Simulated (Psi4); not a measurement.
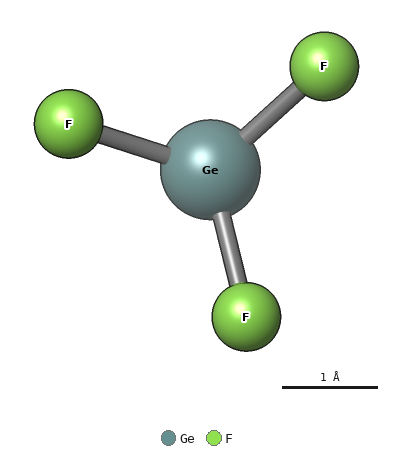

Fig. 1: The starting structure (ball-and-stick view, seen on its broad side). Sticks mark near contacts.

## Run report: GeF$_{3}$, geometry relaxation (part 1 of 4)

System: GeF$_{3}$, multiplicity 2.
Method: HF/def2-SVP, UHF (Psi4 1.11).

What the program printed
```
-----------------------------------------

    			 OPTKING 3.0: for geometry optimizations

    			        with contributions from

    			-----------------------------------------

		 -- Optimization Parameters --
	GEOM_MAXITER                   =              50
	ALG_GEOM_MAXITER               =              50
	PRINT                          =               1
	OPT_TYPE                       =             MIN
	STEP_TYPE                      =             RFO
	PROGRAM                        =            PSI4
	STEEPEST_DESCENT_TYPE          =         OVERLAP
	CONJUGATE_GRADIENT_TYPE        =        FLETCHER
	OPT_COORDINATES                =        INTERNAL
	RFO_FOLLOW_ROOT                =           False
	RFO_ROOT                       =               0
	ACCEPT_SYMMETRY_BREAKING       =           False
	DYNAMIC_LVL                    =               0
	DYNAMIC_LVL_MAX                =               0
	IRC_STEP_SIZE                  =             0.2
	IRC_DIRECTION                  =         FORWARD
	IRC_POINTS                     =              20
	IRC_MODE                       =          NORMAL
	IRC_CONVERGENCE                =            -0.7
	INTRAFRAG_STEP_LIMIT           =             0.5
	INTRAFRAG_STEP_LIMIT_MIN       =           0.001
	INTRAFRAG_STEP_LIMIT_MAX       =             1.0
	INTERFRAG_STEP_LIMIT           =             0.5
	INTERFRAG_STEP_LIMIT_MIN       =           0.001
	INTERFRAG_STEP_LIMIT_MAX       =             1.0
	ENSURE_BT_CONVERGENCE          =           False
	SIMPLE_STEP_SCALING            =           False
	CONSECUTIVE_BACKSTEPS          =               0
	RFO_NORMALIZATION_MAX          =             100
	RSRFO_ALPHA_MAX                =     100000000.0
	PRINT_TRAJECTORY_XYZ_FILE      =           False
	WRITE_TRAJECTORY               =           False
	FROZEN_DISTANCE                =
	FROZEN_BEND                    =
gradient() will perform analytic gradient computation.

   => Loading Basis Set <=

    Name: DEF2-SVP
    Role: ORBITAL
    Keyword: BASIS

         ---------------------------------------------------------
                                   SCF
                              UHF Reference
                        1 Threads,   1525 MiB Core
         ---------------------------------------------------------

  ==> Geometry <==

    Molecular point group: c1
    Full point group: C1

    Geometry (in Angstrom), charge = 0, multiplicity = 2:

       Center              X                  Y                   Z               Mass
    ------------   -----------------  -----------------  -----------------  -----------------
         GE          -0.065953502467     0.013850119423     0.236035406976    73.921177761000
         F            1.212216497533    -1.081719880577     0.071185406976    18.998403162730
         F           -1.382013502467    -0.512109880577    -0.687294593024    18.998403162730
         F            0.426416497533     1.539940119423    -0.302284593024    18.998403162730

  Running in c1 symmetry.

  Rotational constants: A =      0.20383  B =      0.20381  C =      0.11630 [cm^-1]
  Rotational constants: A =   6110.61207  B =   6110.20422  C =   3486.47808 [MHz]
  Nuclear repulsion =  316.851293987336078

  Charge       = 0
  Multiplicity = 2
  Electrons    = 59
  Nalpha       = 30
  Nbeta        = 29

  ==> Algorithm <==

  SCF Algorithm Type is DF.
  DIIS enabled.
  MOM disabled.
  Fractional occupation disabled.
  Guess Type is SAD.
  Energy threshold   = 1.00e-08
  Density threshold  = 1.00e-08
  Integral threshold = 1.00e-12

  ==> Primary Basis <==

  Basis Set: DEF2-SVP
    Blend: DEF2-SVP
    Number of shells: 30
    Number of basis functions: 74
    Number of Cartesian functions: 80
    Spherical Harmonics?: true
    Max angular momentum: 2

   => Loading Basis Set <=

    Name: (DEF2-SVP AUX)
    Role: JKFIT
    Keyword: DF_BASIS_SCF

  ==> Integral Setup <==

  DFHelper Memory: AOs need 0.023 GiB; user supplied 1.118 GiB.
  SCF_SUBTYPE=INCORE selected. In-core MEM_DF algorithm will be used.
  Using in-core AOs.

  ==> MemDFJK: Density-Fitted J/K Matrices <==

    J tasked:                   Yes
    K tasked:                   Yes
    wK tasked:                   No
    Memory [MiB]:              1144
    Algorithm:                 Core
    Schwarz Cutoff:           1E-12
    Mask sparsity (%):       2.4105
    Fitting Condition:        1E-10

   => Auxiliary Basis Set <=

  Basis Set: (DEF2-SVP AUX)
    Blend: DEF2-UNIVERSAL-JKFIT
    Number of shells: 135
    Number of basis functions: 497
    Number of Cartesian functions: 650
    Spherical Harmonics?: true
    Max angular momentum: 5

  Minimum eigenvalue in the overlap matrix is 3.9239921315E-02.
  Reciprocal condition number of the overlap matrix is 1.2539908003E-02.
    Using symmetric orthogonalization.

  ==> Pre-Iterations <==

  SCF Guess: Superposition of Atomic Densities via on-the-fly atomic UHF (no occupation information).

   -------------------------
    Irrep   Nso     Nmo
   -------------------------
     A         74      74
   -------------------------
    Total      74      74
   -------------------------

  ==> Iterations <==

                           Total Energy        Delta E     RMS |[F,P]|

   @DF-UHF iter SAD: -2368.61038096645507   -2.36861e+03   0.00000e+00
   @DF-UHF iter   1: -2372.45859128668462   -3.84821e+00   2.67494e-02 ADIIS/DIIS
   @DF-UHF iter   2: -2372.96691718667171   -5.08326e-01   1.82266e-02 ADIIS/DIIS
 [-0.00582614  0.00373071  0.00746957]
 [ 0.00204205  0.00200460  0.00976640]
 [-0.00344427 -0.00421975  0.00860096]]
	   0.369333   0.000000   0.000000   0.000000   0.000000   0.000000   0.000000
	   0.000000   0.000000
	   0.000000   0.369326   0.000000   0.000000   0.000000   0.000000   0.000000
	   0.000000   0.000000
	   0.000000   0.000000   0.369333   0.000000   0.000000   0.000000   0.000000
	   0.000000   0.000000
	   0.000000   0.000000   0.000000   0.250000   0.000000   0.000000   0.000000
	   0.000000   0.000000
	   0.000000   0.000000   0.000000   0.000000   0.250000   0.000000   0.000000
	   0.000000   0.000000
	   0.000000   0.000000   0.000000   0.000000   0.000000   0.250000   0.000000
	   0.000000   0.000000
	   0.000000   0.000000   0.000000   0.000000   0.000000   0.000000   0.037476
	   0.000000   0.000000
	   0.000000   0.000000   0.000000   0.000000   0.000000   0.000000   0.000000
	   0.037484   0.000000
	   0.000000   0.000000   0.000000   0.000000   0.000000   0.000000   0.000000
	   0.000000   0.037479

	         Geometry (au)                                       Gradient (au)
  -0.1246340567   0.0261729325   0.4460422751		   0.0072283531  -0.0015155600  -0.0258369293
   2.2907571851  -2.0441543188   0.1345209233		  -0.0058261387   0.0037307137   0.0074695697
  -2.6116270213  -0.9677474204  -1.2987985483		   0.0020420544   0.0020045960   0.0097664008
   0.8058103957   2.9100650753  -0.5712350928		  -0.0034442688  -0.0042197498   0.0086009588

	        --- Internal Coordinate Step in ANG or DEG, aJ/ANG or AJ/DEG ---
	-------------------------------------------------------------------------------
	           Coordinate      Previous         Force          Change          New
	           ----------      --------        ------          ------        ------
	               R(1,2)       1.69150        0.06218        0.01072       1.70222
	               R(1,3)       1.69150        0.06215        0.01071       1.70222
	               R(1,4)       1.69150        0.06218        0.01072       1.70222
	             B(2,1,3)     109.47092       -0.00023       -2.59510     106.87582
	             B(2,1,4)     109.47422       -0.00023       -2.59668     106.87755
	             B(3,1,4)     109.46863       -0.00023       -2.59401     106.87463
	           O(2,1,3,4)      54.73420        0.00057        6.09953      60.83373
	           O(3,1,2,4)     -54.73700       -0.00057       -6.09832     -60.83532
	           O(4,1,2,3)      54.73535        0.00057        6.09903      60.83438
	-------------------------------------------------------------------------------

	                            ===> Fragment 1 <==

	 Z (Atomic Numbers)          Masses                          Geom
	      32.000000            73.921178         -0.15231518  0.03198196  0.54500609
	       9.000000            18.998403          2.27860946 -2.02589053  0.09436835
	       9.000000            18.998403         -2.57458249 -0.96032793 -1.32455464
	       9.000000            18.998403          0.80859471  2.87857277 -0.60429024

	 - Coordinate -           - BOHR/RAD -       - ANG/DEG -
	 R(1,2)           =         3.216723           1.702217
	 R(1,3)           =         3.216724           1.702217
	 R(1,4)           =         3.216723           1.702217
	 B(2,1,3)         =         1.865335         106.875818
	 B(2,1,4)         =         1.865365         106.877546
	 B(3,1,4)         =         1.865314         106.874626
	 O(2,1,3,4)       =         1.061749          60.833729
	 O(3,1,2,4)       =        -1.061777         -60.835316
	 O(4,1,2,3)       =         1.061760          60.834377

	                                 ==> Convergence Check <==

	Measures of convergence in internal coordinates in au.

	Criteria marked as inactive (o), active & met (*), and active & unmet ( ).

	----------------------------------------------------------------------------------------------~
	   Step    Total Energy     Delta E     Max Force     RMS Force      Max Disp      RMS Disp   ~
	----------------------------------------------------------------------------------------------~
	  Convergence Criteria     1.00e-06 *    3.00e-04 *             o    1.20e-03 *             o~
	----------------------------------------------------------------------------------------------~
	     1   -2373.24644688   -2.37e+03      7.55e-03      6.40e-03 o    1.06e-01      6.78e-02 o  ~
	----------------------------------------------------------------------------------------------

 [ 0.00018134 -0.00039007  0.00121920]
 [-0.00091836 -0.00014676  0.00089631]
 [-0.00015308  0.00072338  0.00105992]]

 	   0.373410   0.004076   0.004078   0.000137   0.000144   0.000133   0.000164
	  -0.000170   0.000166
	   0.004076   0.373401   0.004076   0.000137   0.000144   0.000133   0.000164
	  -0.000170   0.000167
	   0.004078   0.004076   0.373410   0.000138   0.000144   0.000133   0.000163
	  -0.000170   0.000166
	   0.000137   0.000137   0.000138   0.113164  -0.052831  -0.052840  -0.034063
	   0.034070   0.048932
	   0.000144   0.000144   0.000144  -0.052831   0.113146  -0.052834  -0.034058
	  -0.048938  -0.034061
	   0.000133   0.000133   0.000133  -0.052840  -0.052834   0.113176   0.048927
	   0.034074  -0.034070
	   0.000164   0.000164   0.000163  -0.034063  -0.034058   0.048927   0.044059
	  -0.002570   0.002570
	  -0.000170  -0.000170  -0.000170   0.034070  -0.048938   0.034074  -0.002570
	   0.044081  -0.002570
	   0.000166   0.000167   0.000166   0.048932  -0.034061  -0.034070   0.002570
	  -0.002570   0.044068

	   0.373410   0.004076   0.004078   0.000137   0.000144   0.000133   0.000164
	  -0.000170   0.000166
	   0.004076   0.373401   0.004076   0.000137   0.000144   0.000133   0.000164
	  -0.000170   0.000167
	   0.004078   0.004076   0.373410   0.000138   0.000144   0.000133   0.000163
	  -0.000170   0.000166
	   0.000137   0.000137   0.000138   0.113164  -0.052831  -0.052840  -0.034063
	   0.034070   0.048932
	   0.000144   0.000144   0.000144  -0.052831   0.113146  -0.052834  -0.034058
	  -0.048938  -0.034061
	   0.000133   0.000133   0.000133  -0.052840  -0.052834   0.113176   0.048927
	   0.034074  -0.034070
	   0.000164   0.000164   0.000163  -0.034063  -0.034058   0.048927   0.044059
	  -0.002570   0.002570
	  -0.000170  -0.000170  -0.000170   0.034070  -0.048938   0.034074  -0.002570
	   0.044081  -0.002570
	   0.000166   0.000167   0.000166   0.048932  -0.034061  -0.034070   0.002570
	  -0.002570   0.044068

	         Geometry (au)                                       Gradient (au)
  -0.1407022404   0.0295449220   0.5034882362		   0.0008901042  -0.0001865525  -0.0031754228
   2.2902224015  -2.0283275661   0.0528504957		   0.0001813371  -0.0003900662   0.0012191955
  -2.5629695517  -0.9627649595  -1.3660724943		  -0.0009183632  -0.0001467629   0.0008963111
   0.8202076516   2.8761357362  -0.6458080890		  -0.0001530780   0.0007233815   0.0010599162

	Current energy:     -2373.2483578493
	Energy change for the previous step:
		Actual       :        -0.0019109736
		Projected    :        -0.0016377616

	        --- Internal Coordinate Step in ANG or DEG, aJ/ANG or AJ/DEG ---
	-------------------------------------------------------------------------------
	           Coordinate      Previous         Force          Change          New
	           ----------      --------        ------          ------        ------
	               R(1,2)       1.70222       -0.00178       -0.00031       1.70191
	               R(1,3)       1.70222       -0.00178       -0.00031       1.70191
	               R(1,4)       1.70222       -0.00178       -0.00031       1.70191
	             B(2,1,3)     106.87582       -0.00005       -0.65198     106.22384
	             B(2,1,4)     106.87755       -0.00005       -0.65307     106.22447
	             B(3,1,4)     106.87463       -0.00005       -0.65122     106.22340
	           O(2,1,3,4)      60.83373        0.00011        1.42623      62.25996
	           O(3,1,2,4)     -60.83532       -0.00011       -1.42524     -62.26055
	           O(4,1,2,3)      60.83438        0.00011        1.42582      62.26020
	-------------------------------------------------------------------------------

	                            ===> Fragment 1 <==

	 Z (Atomic Numbers)          Masses                          Geom
	      32.000000            73.921178         -0.14689656  0.03084404  0.52559860
	       9.000000            18.998403          2.28297249 -2.01994937  0.04235662
	       9.000000            18.998403         -2.54879146 -0.95912743 -1.37029217
	       9.000000            18.998403          0.81947380  2.86282089 -0.65320490

	 - Coordinate -           - BOHR/RAD -       - ANG/DEG -
	 R(1,2)           =         3.216137           1.701907
	 R(1,3)           =         3.216138           1.701907
	 R(1,4)           =         3.216138           1.701907
	 B(2,1,3)         =         1.853956         106.223841
	 B(2,1,4)         =         1.853967         106.224475
	 B(3,1,4)         =         1.853948         106.223404
	 O(2,1,3,4)       =         1.086641          62.259960
	 O(3,1,2,4)       =        -1.086652         -62.260553
	 O(4,1,2,3)       =         1.086646          62.260202

	                                 ==> Convergence Check <==

	Measures of convergence in internal coordinates in au.

	Criteria marked as inactive (o), active & met (*), and active & unmet ( ).

	----------------------------------------------------------------------------------------------
	   Step    Total Energy     Delta E     Max Force     RMS Force      Max Disp      RMS Disp
	----------------------------------------------------------------------------------------------
	  Convergence Criteria     1.00e-06 *    3.00e-04 *             o    1.20e-03 *             o
	----------------------------------------------------------------------------------------------
	     2   -2373.24835785   -1.91e-03      1.41e-03      9.04e-04 o    2.49e-02      1.58e-02 o  ~
	----------------------------------------------------------------------------------------------

 [-0.00007121  0.00007545 -0.00007067]
 [ 0.00012007  0.00003412 -0.00001529]
 [-0.00001372 -0.00011702 -0.00004352]]

 	   0.375504   0.006168   0.006171   0.000783   0.000778   0.000786  -0.000099
	   0.000102  -0.000100
	   0.006168   0.375491   0.006167   0.000782   0.000778   0.000785  -0.000098
	   0.000101  -0.000100
	   0.006171   0.006167   0.375502   0.000783   0.000778   0.000786  -0.000099
	   0.000102  -0.000100
	   0.000783   0.000782   0.000783   0.109384  -0.050599  -0.050601  -0.035684
	   0.035691   0.051275
	   0.000778   0.000778   0.000778  -0.050599   0.109363  -0.050600  -0.035674
	  -0.051282  -0.035677
	   0.000786   0.000785   0.000786  -0.050601  -0.050600   0.109398   0.051270
	   0.035699  -0.035695
	  -0.000099  -0.000098  -0.000099  -0.035684  -0.035674   0.051270   0.047984
	  -0.000726   0.000722
	   0.000102   0.000101   0.000102   0.035691  -0.051282   0.035699  -0.000726
	   0.048011  -0.000729
	  -0.000100  -0.000100  -0.000100   0.051275  -0.035677  -0.035695   0.000722
	  -0.000729   0.047995

	   0.375504   0.006168   0.006171   0.000783   0.000778   0.000786  -0.000099
	   0.000102  -0.000100
	   0.006168   0.375491   0.006167   0.000782   0.000778   0.000785  -0.000098
	   0.000101  -0.000100
	   0.006171   0.006167   0.375502   0.000783   0.000778   0.000786  -0.000099
	   0.000102  -0.000100
	   0.000783   0.000782   0.000783   0.109384  -0.050599  -0.050601  -0.035684
	   0.035691   0.051275
	   0.000778   0.000778   0.000778  -0.050599   0.109363  -0.050600  -0.035674
	  -0.051282  -0.035677
	   0.000786   0.000785   0.000786  -0.050601  -0.050600   0.109398   0.051270
	   0.035699  -0.035695
	  -0.000099  -0.000098  -0.000099  -0.035684  -0.035674   0.051270   0.047984
	  -0.000726   0.000722
	   0.000102   0.000101   0.000102   0.035691  -0.051282   0.035699  -0.000726
	   0.048011  -0.000729
	  -0.000100  -0.000100  -0.000100   0.051275  -0.035677  -0.035695   0.000722
	  -0.000729   0.047995

	         Geometry (au)                                       Gradient (au)
  -0.1442978873   0.0302990279   0.5163227384		  -0.0000351399   0.0000074580   0.0001294845
   2.2855711703  -2.0204943827   0.0330807552		  -0.0000712065   0.0000754472  -0.0000706701
  -2.5461927844  -0.9596724474  -1.3795680388		   0.0001200697   0.0000341153  -0.0000152901
   0.8220724730   2.8622758787  -0.6624807651		  -0.0000137233  -0.0001170206  -0.0000435243

	Current energy:     -2373.2484176036
	Energy change for the previous step:
		Actual       :        -0.0000597543
		Projected    :        -0.0000638412
```

Cost: the Psi4 run behind this (4 atoms in its input) took 5.1 s on one thread of Intel Xeon 6975P-C (Granite Rapids). The host was shared with other jobs, which can slow a run.
